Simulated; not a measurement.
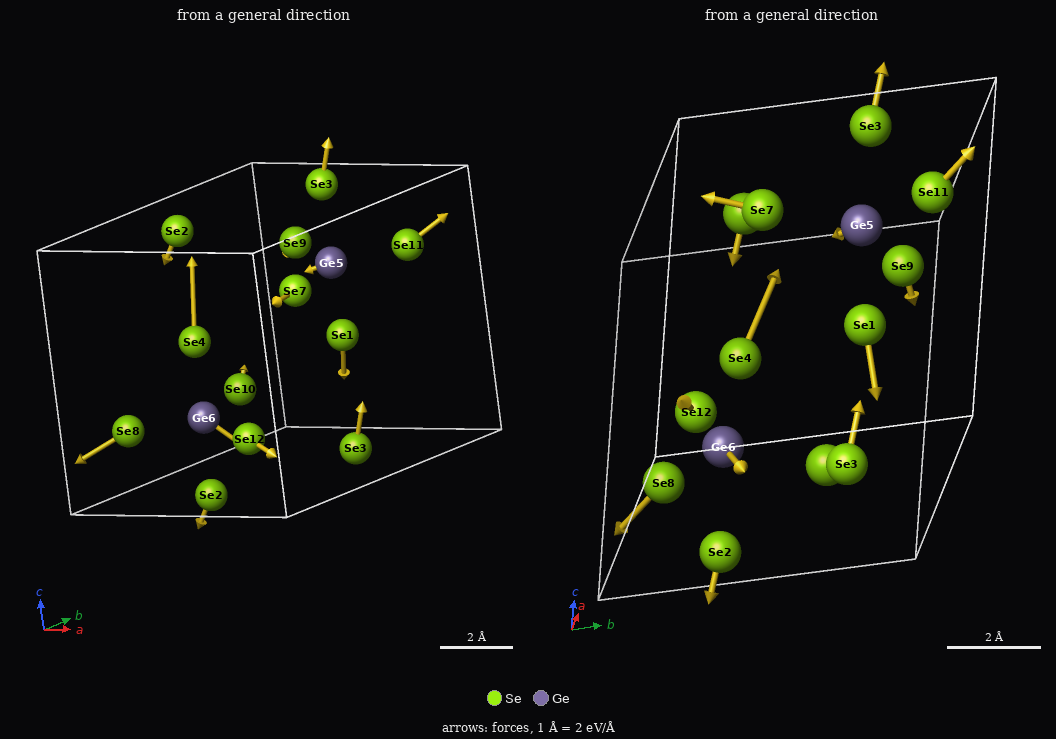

Drawn in the spheres-only manner and seen from two general directions. The edges of the cell (the run's own, in a reduced setting) are marked. The arrows are the computed forces on the atoms.

System: GeSe$_{5}$. Run with DFT, PAW plane waves, r2SCAN and these settings: a cutoff energy of 500 eV, k-points about 0.34 Å⁻¹ apart, Fermi-Dirac smearing of 0.1 eV, no spin polarisation.

### Is the structure at rest?

No. The atoms still feel forces of up to about 4 eV/Å, far above a usual threshold of 0.01 to 0.03 eV/Å.

### Where does the largest force act?

Se4, about 4 eV/Å.

The geometry is that of a generated cell, made by putting these elements into a known structure type (the compound may or may not exist in this form), with the atoms shaken, without relaxation. The program was used for an electronic-structure calculation on it.

The run behind this (12 atoms in its input) took 98 s of wall time on one thread (processor not recorded). The program was a development build.
